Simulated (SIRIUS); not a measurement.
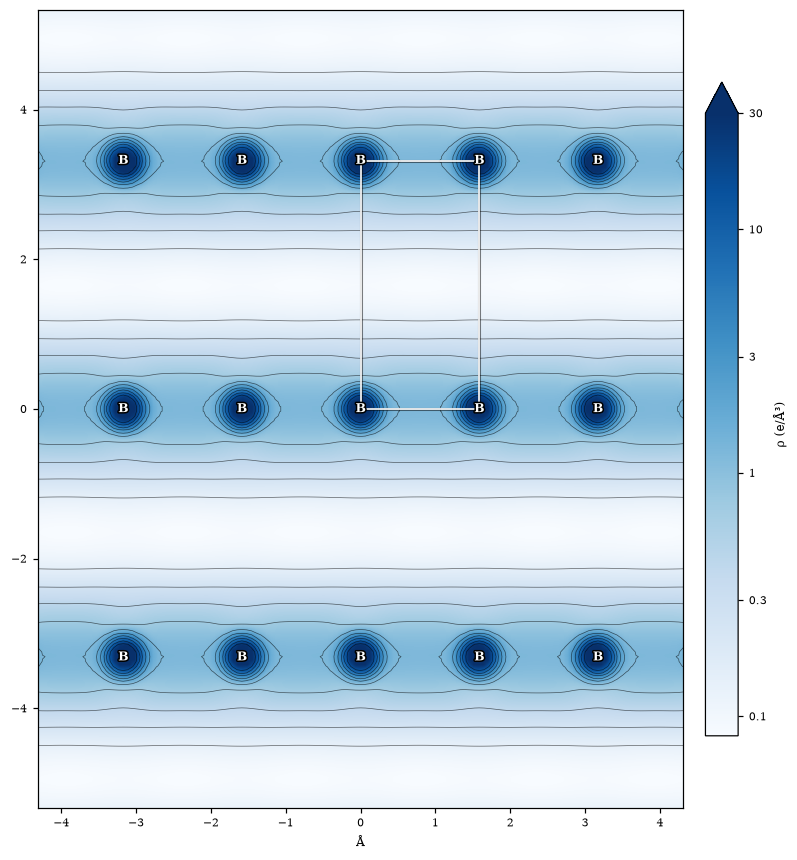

*B. Total electron density on the (11̄0) plane of the conventional cell.*

Space group P4/mmm; a generated structure, not necessarily the stable one.

The calculation used Kohn-Sham DFT of a periodic cell, PBE, all-electron FP-LAPW in SIRIUS.

```
B
1.0
     2.34611    0.00000    0.00000
     0.00000    2.34611    0.00000
     0.00000    0.00000    1.58579
B
1
Direct
  0.50000 0.50000 0.50000
```

### Describe what can be read from this map.

Atoms in the plane: B.
B–B (1.59 Å): ρ at the midpoint is about 1.2 e/Å³.
Between the atoms the lowest density in this plane is 0.08 e/Å³.

Time and hardware: the PBE single point behind this took 13 s on one thread of Intel Xeon Platinum 8488C (Sapphire Rapids). The host was shared, so the time is rough.
